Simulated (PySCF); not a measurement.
**Geometry relaxation, with input and output: C₃H₅N (charge +1) (part 1 of 2)**

System: C₃H₅N (isocyanoethane), charge +1, multiplicity 2.
Method: HF/3-21G, UHF (PySCF 2.14.0).

The atoms were displaced at random from an optimised geometry. The geometry is that of the parent species in another charge or spin state.

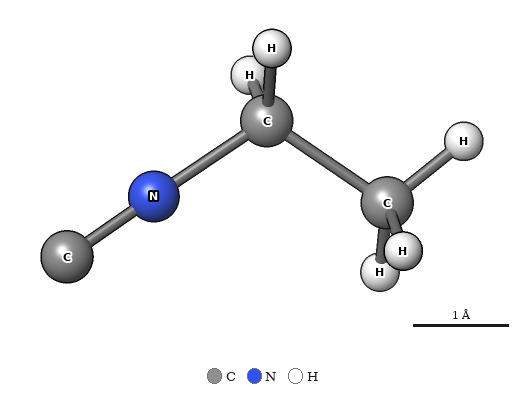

Figure 1. The structure as given in the input (ball-and-stick view, seen at a tilt). Bond lengths as drawn: C–C 1.54 Å, C–H 1.03 to 1.13 Å and C–N 1.14 to 1.45 Å.

Key numbers

| quantity | value |
| --- | --- |
| outcome | converged |
| total energy | −169.630109 hartree |
| basis functions | 46 |
| ⟨S²⟩ | 1.185 |
| zero-point energy | 0.077778 hartree |
| wavenumbers, lowest and highest | 216 and 3354 cm⁻¹ |
| hardware | 1 thread of Arm Neoverse V1, 24 GiB of memory available, shared host |
| wall time | 12 s |
| peak memory | 0.15 GiB |

Further notes kept with the run: dipole of an ion depends on the origin; spin contamination. ⟨S²⟩ is 1.18 against 0.75 for a pure state: the solution is spin-contaminated.

Input (input.py)
```python
from pyscf import gto, scf, symm
from pyscf.hessian import thermo
from pyscf.geomopt.geometric_solver import kernel as optimise

system = gto.M(
    atom='geometry.xyz',
    verbose=3,
    spin=1,
    max_memory=1860,
    basis='3-21g',
    charge=1,
)

calc0 = scf.UHF(system)
calc0.conv_tol = 1e-10
calc0 = calc0.newton()
converged, mol_eq = optimise(calc0, maxsteps=80)
print('converged:', converged)
print(mol_eq.tostring())

calc0.reset(mol_eq)
system = mol_eq
calc0.kernel()
e_tot = calc0.e_tot
print('Final energy', e_tot)
hess = calc0.Hessian().kernel()
modes = thermo.harmonic_analysis(system, hess)
thermo.dump_normal_mode(system, modes)
symm.geom.TOLERANCE = 1e-3  # for the symmetry number
th = thermo.thermo(calc0, modes['freq_au'], 298.15, 101325)
thermo.dump_thermo(system, th)
```

File geometry.xyz
```
9
C3H5N
C      1.252301     0.062465    -2.257496
N      0.899388     0.235672    -1.188821
C      0.388424     0.478536     0.148703
C     -0.733649    -0.502243     0.517123
H      1.207728     0.382595     0.773470
H      0.047796     1.517706     0.189392
H     -0.357514    -1.523828     0.490495
H     -1.612620    -0.377350    -0.174543
H     -1.013045    -0.289085     1.516475
```

Command:
```bash
OMP_NUM_THREADS=1 python input.py
```

What the program printed
```
#|     Arguments passed to driver run_optimizer():      |#
customengine              <pyscf.geomopt.geometric_solver.PySCFEngine object>
maxiter                   80
----------------------------------------------------------
Custom engine selected.
Bonds will be generated from interatomic distances less than 1.20 times sum of covalent radii
27 internal coordinates being used (instead of 27 Cartesians)
Internal coordinate system (atoms numbered from 1):
Distance 1-2
Distance 2-3
Distance 3-4
Distance 3-5
Distance 3-6
Distance 4-7
Distance 4-8
Distance 4-9
Angle 2-3-4
Angle 2-3-5
Angle 2-3-6
Angle 4-3-5
Angle 4-3-6
Angle 5-3-6
Angle 3-4-7
Angle 3-4-8
Angle 3-4-9
Angle 7-4-8
Angle 7-4-9
Angle 8-4-9
LinearAngleX 1-2-3
LinearAngleY 1-2-3
Dihedral 2-3-4-7
Dihedral 2-3-4-8
Dihedral 2-3-4-9
Dihedral 5-3-4-7
Dihedral 5-3-4-8
Dihedral 5-3-4-9
Dihedral 6-3-4-7
Dihedral 6-3-4-8
Dihedral 6-3-4-9
Translation-X 1-9
Translation-Y 1-9
Translation-Z 1-9
Rotation-A 1-9
Rotation-B 1-9
Rotation-C 1-9
<class 'geometric.internal.Distance'> : 8
<class 'geometric.internal.Angle'> : 12
<class 'geometric.internal.LinearAngle'> : 2
<class 'geometric.internal.Dihedral'> : 9
<class 'geometric.internal.TranslationX'> : 1
<class 'geometric.internal.TranslationY'> : 1
<class 'geometric.internal.TranslationZ'> : 1
<class 'geometric.internal.RotationA'> : 1
<class 'geometric.internal.RotationB'> : 1
<class 'geometric.internal.RotationC'> : 1
> ===== Optimization Info: ====
> Job type: Energy minimization
> Maximum number of optimization cycles: 80
> Initial / maximum trust radius (Angstrom): 0.100 / 0.300
> Convergence Criteria:
> Will converge when all 5 criteria are reached:
>  |Delta-E| < 1.00e-06
>  RMS-Grad  < 3.00e-04
>  Max-Grad  < 4.50e-04
>  RMS-Disp  < 1.20e-03
>  Max-Disp  < 1.80e-03
> === End Optimization Info ===

Geometry optimization cycle 1
Cartesian coordinates (Angstrom)
 Atom        New coordinates             dX        dY        dZ
   C   1.252301   0.062465  -2.257496    0.000000  0.000000  0.000000
   N   0.899388   0.235672  -1.188821    0.000000  0.000000  0.000000
   C   0.388424   0.478536   0.148703    0.000000  0.000000  0.000000
   C  -0.733649  -0.502243   0.517123    0.000000  0.000000  0.000000
   H   1.207728   0.382595   0.773470    0.000000 -0.000000  0.000000
   H   0.047796   1.517706   0.189392    0.000000  0.000000  0.000000
   H  -0.357514  -1.523828   0.490495    0.000000  0.000000 -0.000000
   H  -1.612620  -0.377350  -0.174543    0.000000  0.000000  0.000000
   H  -1.013045  -0.289085   1.516475    0.000000  0.000000  0.000000

WARN: Mole.unit (angstrom) is changed to Bohr

WARN: HOMO -0.326396782752851 >= LUMO -0.326396782752851

converged SCF energy = -169.623732050692  <S^2> = 1.1193698  2S+1 = 2.3404015
--------------- SecondOrderUHF_Scanner gradients ---------------
         x                y                z
0 C    -0.0105693786     0.0057110726     0.0278953492
1 N     0.0076073250    -0.0040413712    -0.0052623222
2 C     0.0334340208    -0.0198253137    -0.0072733204
3 C     0.0094139296     0.0079930127     0.0345121565
4 H    -0.0301425862     0.0053959944    -0.0237921565
5 H    -0.0024135814     0.0082640711     0.0064566005
6 H     0.0050875245    -0.0037945353     0.0021549168
7 H    -0.0209049597     0.0050525673    -0.0198428443
8 H     0.0084877059    -0.0047554977    -0.0148483796
----------------------------------------------
cycle 1: E = -169.623732051  dE = -169.624  norm(grad) = 0.0822658
Step    0 : Gradient = 2.742e-02/3.954e-02 (rms/max) Energy = -169.6237320507
Hessian Eigenvalues: 2.30000e-02 5.00000e-02 5.00000e-02 ... 3.86104e-01 4.20592e-01 1.42819e+00

Geometry optimization cycle 2
Cartesian coordinates (Angstrom)
 Atom        New coordinates             dX        dY        dZ
   C   1.238650   0.062717  -2.290206   -0.013651  0.000252 -0.032710
   N   0.890754   0.245289  -1.209482   -0.008634  0.009617 -0.020661
   C   0.394429   0.489238   0.166714    0.006005  0.010702  0.018011
   C  -0.732685  -0.505524   0.511429    0.000964 -0.003281 -0.005694
   H   1.248871   0.389198   0.825453    0.041143  0.006603  0.051983
   H   0.051138   1.513966   0.165248    0.003342 -0.003740 -0.024144
   H  -0.380595  -1.527104   0.480906   -0.023081 -0.003276 -0.009589
   H  -1.569659  -0.394452  -0.155287    0.042961 -0.017102  0.019256
   H  -1.062093  -0.288862   1.520022   -0.049048  0.000223  0.003547
converged SCF energy = -169.629188184959  <S^2> = 1.1606253  2S+1 = 2.3753949
--------------- SecondOrderUHF_Scanner gradients ---------------
         x                y                z
0 C    -0.0031253921     0.0019139982     0.0076900812
1 N    -0.0012747142     0.0004941380     0.0022865851
2 C     0.0064260953    -0.0026356078    -0.0178328609
3 C    -0.0036714579     0.0011833940     0.0000846878
4 H     0.0002559498     0.0010812109     0.0044530847
5 H     0.0000068926     0.0003389414     0.0011111812
6 H    -0.0011352419    -0.0002909241    -0.0002509794
7 H     0.0029274419    -0.0013814984     0.0021412262
8 H    -0.0004095734    -0.0007036522     0.0003169940
----------------------------------------------
cycle 2: E = -169.629188185  dE = -0.00545613  norm(grad) = 0.0223715
Step    1 : Displace = 3.797e-02/6.660e-02 (rms/max) Trust = 1.000e-01 (=) Grad = 7.457e-03/1.914e-02 (rms/max) E (change) = -169.6291881850 (-5.456e-03) Quality = 1.008
Hessian Eigenvalues: 2.29994e-02 4.99999e-02 5.00000e-02 ... 3.89842e-01 4.69139e-01 1.39058e+00

Geometry optimization cycle 3
Cartesian coordinates (Angstrom)
 Atom        New coordinates             dX        dY        dZ
   C   1.246520   0.050650  -2.292940    0.007871 -0.012067 -0.002734
   N   0.889521   0.243733  -1.212749   -0.001233 -0.001556 -0.003267
   C   0.385426   0.494922   0.178738   -0.009003  0.005683  0.012025
   C  -0.733353  -0.505633   0.511416   -0.000668 -0.000108 -0.000013
   H   1.253530   0.385988   0.817754    0.004659 -0.003210 -0.007700
   H   0.044572   1.518887   0.172001   -0.006566  0.004921  0.006753
   H  -0.371391  -1.523032   0.473146    0.009203  0.004072 -0.007760
   H  -1.573534  -0.388137  -0.154906   -0.003875  0.006316  0.000381
   H  -1.062483  -0.292911   1.522337   -0.000390 -0.004050  0.002315
converged SCF energy = -169.62976473536  <S^2> = 1.1758641  2S+1 = 2.3881911
--------------- SecondOrderUHF_Scanner gradients ---------------
         x                y                z
0 C    -0.0009563700     0.0007089775     0.0013793539
1 N    -0.0013595416     0.0000496551     0.0056458504
2 C     0.0017061364    -0.0003786998    -0.0115004936
3 C    -0.0018014078    -0.0004713577    -0.0005381645
4 H     0.0017609536     0.0001618181     0.0026657328
5 H    -0.0002362460    -0.0002350893     0.0011264534
6 H    -0.0000797753     0.0001198573    -0.0004315714
7 H     0.0011742613    -0.0003819287     0.0008038973
8 H    -0.0002080106     0.0004267676     0.0008489418
----------------------------------------------
cycle 3: E = -169.629764735  dE = -0.00057655  norm(grad) = 0.0138223
Step    2 : Displace = 1.017e-02/1.607e-02 (rms/max) Trust = 1.414e-01 (+) Grad = 4.607e-03/1.163e-02 (rms/max) E (change) = -169.6297647354 (-5.766e-04) Quality = 1.478
Hessian Eigenvalues: 2.29813e-02 4.88887e-02 5.00000e-02 ... 3.88080e-01 4.35998e-01 1.41905e+00

Geometry optimization cycle 4
Cartesian coordinates (Angstrom)
 Atom        New coordinates             dX        dY        dZ
   C   1.256473   0.043341  -2.301836    0.009953 -0.007309 -0.008896
   N   0.889348   0.246086  -1.223512   -0.000173  0.002353 -0.010763
   C   0.378475   0.499583   0.194351   -0.006951  0.004661  0.015612
   C  -0.733546  -0.505638   0.514584   -0.000193 -0.000006  0.003168
   H   1.255562   0.383535   0.812653    0.002032 -0.002453 -0.005101
   H   0.044355   1.524679   0.173015   -0.000218  0.005791  0.001014
   H  -0.368128  -1.521407   0.473847    0.003263  0.001625  0.000700
   H  -1.575034  -0.383671  -0.153093   -0.001500  0.004466  0.001812
   H  -1.068696  -0.302040   1.524790   -0.006213 -0.009129  0.002453
converged SCF energy = -169.630084492878  <S^2> = 1.1884513  2S+1 = 2.3987091
--------------- SecondOrderUHF_Scanner gradients ---------------
         x                y                z
0 C     0.0006671467    -0.0003515154    -0.0025050596
1 N    -0.0010115550     0.0005944645     0.0043648072
2 C     0.0001032943     0.0006199080    -0.0026308980
3 C     0.0002570905    -0.0011032548     0.0004050241
4 H     0.0003521161    -0.0002162846     0.0003161858
5 H     0.0001092608    -0.0001445131     0.0000333478
6 H    -0.0000083515     0.0001995412     0.0000373973
7 H    -0.0002702078     0.0003368798    -0.0000904329
8 H    -0.0001987941     0.0000647744     0.0000696284
----------------------------------------------
cycle 4: E = -169.630084493  dE = -0.000319758  norm(grad) = 0.00605188
Step    3 : Displace = 1.008e-02/1.771e-02 (rms/max) Trust = 2.000e-01 (+) Grad = 2.017e-03/4.520e-03 (rms/max) E (change) = -169.6300844929 (-3.198e-04) Quality = 1.147
Hessian Eigenvalues: 2.29365e-02 4.53381e-02 5.00000e-02 ... 3.87892e-01 4.34408e-01 1.44983e+00

Geometry optimization cycle 5
Cartesian coordinates (Angstrom)
 Atom        New coordinates             dX        dY        dZ
   C   1.257324   0.040849  -2.303631    0.000851 -0.002492 -0.001795
   N   0.888553   0.245914  -1.226872   -0.000795 -0.000172 -0.003360
   C   0.377579   0.499957   0.198821   -0.000897  0.000374  0.004470
   C  -0.733604  -0.504539   0.514475   -0.000058  0.001099 -0.000109
   H   1.256432   0.383867   0.812934    0.000870  0.000332  0.000282
   H   0.043505   1.525089   0.175197   -0.000850  0.000411  0.002182
   H  -0.367366  -1.520252   0.473012    0.000762  0.001154 -0.000835
   H  -1.574167  -0.383641  -0.153856    0.000867  0.000030 -0.000763
   H  -1.069446  -0.302776   1.524718   -0.000750 -0.000736 -0.000072
converged SCF energy = -169.630106802772  <S^2> = 1.1867914  2S+1 = 2.3973247
--------------- SecondOrderUHF_Scanner gradients ---------------
         x                y                z
0 C     0.0003281844    -0.0001851729    -0.0011848409
1 N    -0.0004037965     0.0000988618     0.0014949917
2 C     0.0001889478     0.0000936050    -0.0002516668
3 C    -0.0000222480    -0.0002206992    -0.0000838279
4 H    -0.0000519450    -0.0000135864     0.0000040248
5 H    -0.0000710263    -0.0000497239     0.0000561933
6 H     0.0000986550     0.0000967399    -0.0000480666
7 H    -0.0000796121     0.0000730848     0.0000528154
8 H     0.0000128407     0.0001068910    -0.0000396229
----------------------------------------------
cycle 5: E = -169.630106803  dE = -2.23099e-05  norm(grad) = 0.00204458
Step    4 : Displace = 2.492e-03/4.572e-03 (rms/max) Trust = 2.828e-01 (+) Grad = 6.815e-04/1.552e-03 (rms/max) E (change) = -169.6301068028 (-2.231e-05) Quality = 1.151
Hessian Eigenvalues: 2.27027e-02 4.28213e-02 5.00000e-02 ... 3.87996e-01 4.36464e-01 1.32779e+00

Geometry optimization cycle 6
Cartesian coordinates (Angstrom)
 Atom        New coordinates             dX        dY        dZ
   C   1.258291   0.041324  -2.303953    0.000967  0.000474 -0.000322
   N   0.888542   0.246489  -1.228074   -0.000011  0.000575 -0.001202
   C   0.377238   0.499927   0.199323   -0.000340 -0.000029  0.000502
   C  -0.733789  -0.504491   0.515026   -0.000185  0.000048  0.000551
   H   1.256894   0.383792   0.812187    0.000462 -0.000075 -0.000747
   H   0.043937   1.525317   0.174951    0.000432  0.000228 -0.000246
   H  -0.368294  -1.520610   0.474013   -0.000927 -0.000358  0.001001
   H  -1.573873  -0.383963  -0.153944    0.000294 -0.000322 -0.000088
   H  -1.070136  -0.303317   1.525270   -0.000690 -0.000541  0.000552
converged SCF energy = -169.63010851341  <S^2> = 1.1850291  2S+1 = 2.395854
--------------- SecondOrderUHF_Scanner gradients ---------------
         x                y                z
0 C     0.0000363538    -0.0000364927    -0.0002424301
1 N     0.0000402407     0.0000331599     0.0002191019
2 C    -0.0000071051     0.0000315050     0.0000653324
3 C     0.0000070127    -0.0000362998     0.0000255438
4 H    -0.0000393215     0.0000045148    -0.0000467379
5 H    -0.0000010614     0.0000135455    -0.0000340632
6 H    -0.0000134567    -0.0000120126     0.0000024962
7 H    -0.0000169456     0.0000282172    -0.0000030567
8 H    -0.0000057169    -0.0000261373     0.0000138136
----------------------------------------------
cycle 6: E = -169.630108513  dE = -1.71064e-06  norm(grad) = 0.000356241
Step    5 : Displace = 9.478e-04/1.410e-03 (rms/max) Trust = 3.000e-01 (+) Grad = 1.187e-04/2.478e-04 (rms/max) E (change) = -169.6301085134 (-1.711e-06) Quality = 1.025
Hessian Eigenvalues: 2.17627e-02 4.56147e-02 5.00000e-02 ... 3.88136e-01 4.35685e-01 1.17507e+00

Geometry optimization cycle 7
Cartesian coordinates (Angstrom)
 Atom        New coordinates             dX        dY        dZ
   C   1.258152   0.041353  -2.303817   -0.000139  0.000029  0.000137
   N   0.888228   0.246510  -1.228140   -0.000313  0.000021 -0.000066
   C   0.377279   0.499853   0.199301    0.000041 -0.000074 -0.000021
   C  -0.733761  -0.504422   0.514943    0.000028  0.000069 -0.000083
   H   1.256954   0.383623   0.812247    0.000060 -0.000169  0.000061
   H   0.044020   1.525249   0.175209    0.000083 -0.000068  0.000258
   H  -0.368154  -1.520508   0.474146    0.000140  0.000102  0.000133
   H  -1.573733  -0.384196  -0.154188    0.000140 -0.000233 -0.000244
   H  -1.070175  -0.302994   1.525095   -0.000038  0.000324 -0.000174
converged SCF energy = -169.630108651018  <S^2> = 1.184519  2S+1 = 2.3954281
--------------- SecondOrderUHF_Scanner gradients ---------------
         x                y                z
0 C    -0.0000290297     0.0000056119    -0.0000113236
1 N     0.0000648149    -0.0000208373    -0.0000192424
2 C    -0.0000289295     0.0000015883     0.0000506826
3 C    -0.0000014593     0.0000078941    -0.0000035180
4 H    -0.0000110203     0.0000107253     0.0000066897
5 H    -0.0000022565    -0.0000009203    -0.0000184146
6 H    -0.0000033502    -0.0000031476    -0.0000109516
7 H    -0.0000048888     0.0000069097     0.0000006984
8 H     0.0000161194    -0.0000078240     0.0000053796
----------------------------------------------
cycle 7: E = -169.630108651  dE = -1.37608e-07  norm(grad) = 0.000103355
```

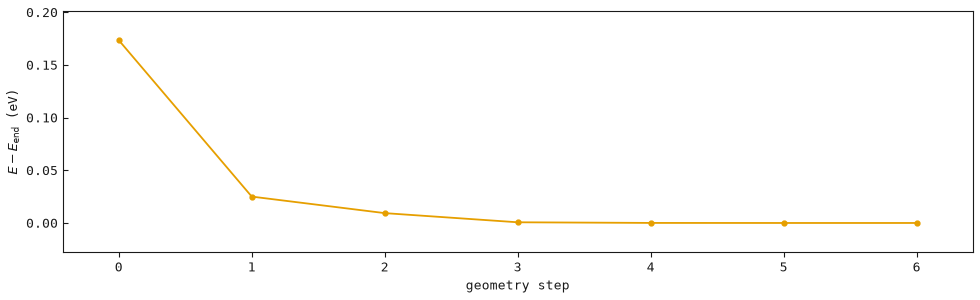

Figure 2. Progress of the relaxation, step by step (steps are counted from 0).

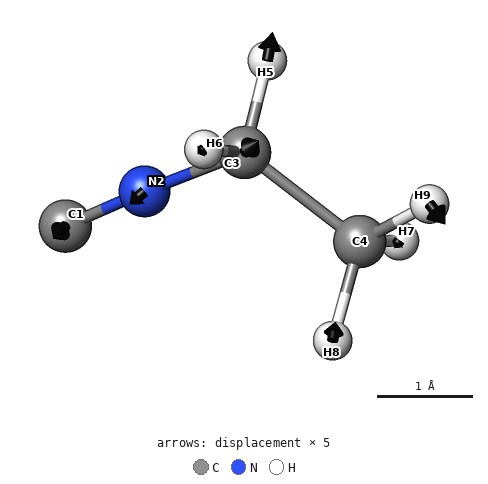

Figure 3. The starting structure with the displacements as black arrows, magnified 5 times (ball-and-stick view, seen at a tilt). The two geometries are laid on each other by the best rigid fit. After 6 geometry steps the energy has fallen by 0.174 eV. Largest force component: 1.8 eV/Å at the start, 0.0033 eV/Å at the end. H5 moves most after the best rigid fit: 0.063 Å. By element the largest moves are H 0.063 Å, C 0.056 Å, N 0.042 Å. Distances before and after: N2–C3 1.452 → 1.537 Å, C4–H8 1.125 → 1.081 Å, C3–H5 1.035 → 1.078 Å, C4–H9 1.059 → 1.084 Å. Among the angles that change: N2–C3–H6 107.6° → 103.8°, H5–C3–H6 108.2° → 111.5°, N2–C3–C4 111.8° → 108.9°. (Atoms are counted from 1 in the order of the input.)
